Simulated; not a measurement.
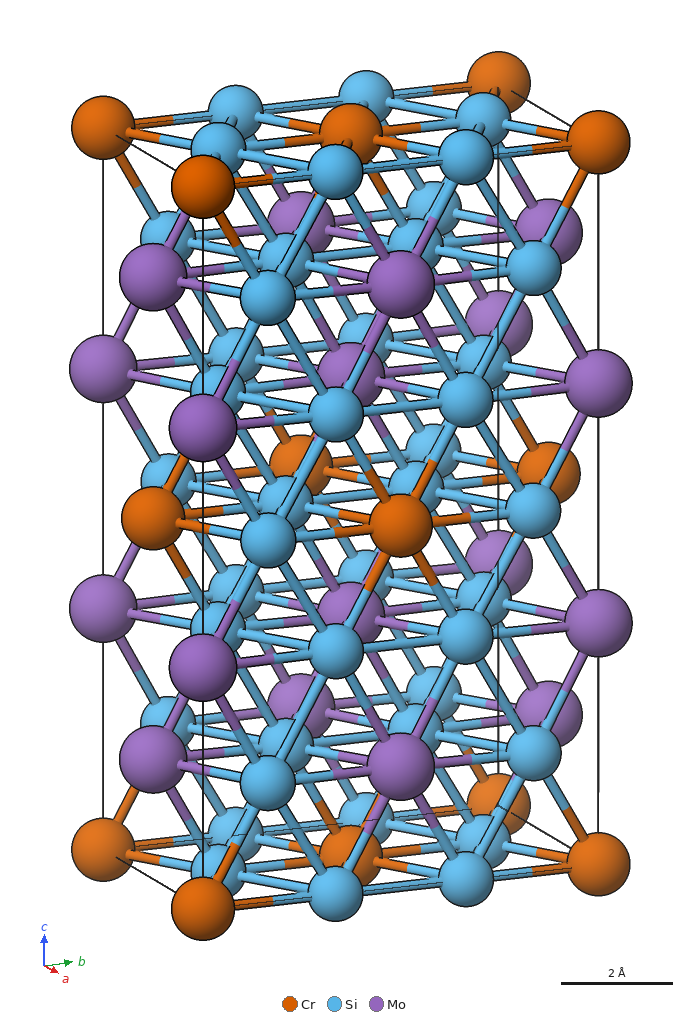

Shown here is a ball-and-stick view of the crystal, taken slightly off an axis. The lines enclose the conventional unit cell; boundary atoms appear with their images. Cell: a = 4.50 Å, b = 7.78 Å, c = 13.47 Å, α = 90.00°, β = 90.00°, γ = 90.00°.

Its origin is a structure type filled with these elements by a generator (whether the compound takes this form wasn't checked). Earlier steps of the study may have refined or changed the cell and positions. An electronic-structure calculation with the program was run on it.

In words:

Answer. The formula is CrSi6Mo2. The symmetry is that of Fmmm (No. 69), on a face-centred orthorhombic lattice. There are 36 atoms in the cell: 4 Cr, 24 Si, 8 Mo. The numbers of neighbours within bonding distance are Cr 10, Si 10 and Mo 10. Not all metal-metal contacts are counted.

The calculation: unnamed code, DFT r2SCAN, scalar-relativistic, plane waves, PAW, with an energy cutoff of 500 eV, k-points about 0.17 Å⁻¹ apart, Gaussian smearing of 0.1 eV, no spin polarisation (a spin-restricted run, not always the ground state).

What does the calculation say: metal or gapped?

Answer. A metal: bands cross the Fermi level.

What net charge does each kind of atom have (Bader)?

Answer. Cr +0.49 e; Si -0.18 to -0.10 e; Mo +0.12 e.

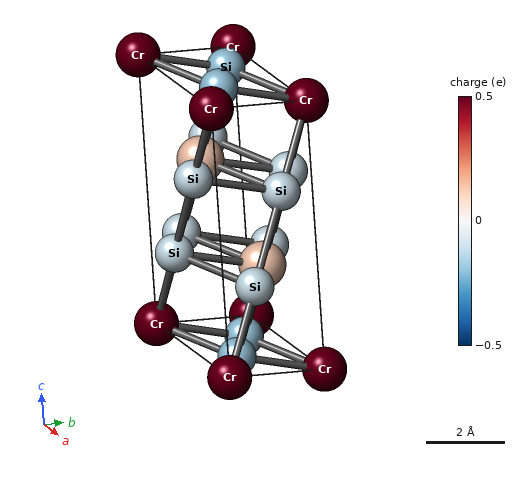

The atoms coloured by those charges. The run's cell of 9 atoms is drawn in a reduced setting, so axes and origin can differ from the first picture.

Does the calculation find this structure at rest?

Answer. No. The largest force is 0.11 eV/Å, on Si. The pressure is -4.0 GPa, so the cell would contract.

The r2SCAN single point behind this (9 atoms in its input) needed 86 s on 4 threads of Intel Xeon at 2.7 GHz, with a peak memory of 2.1 GiB. Launch command: `dft run input.yaml --threads 4 --pin off --max-ram 8192MiB --backend cpu --events-out ev --progress --plain --runs-dir out`. The host was shared, so the time is rough. The program was a development build.
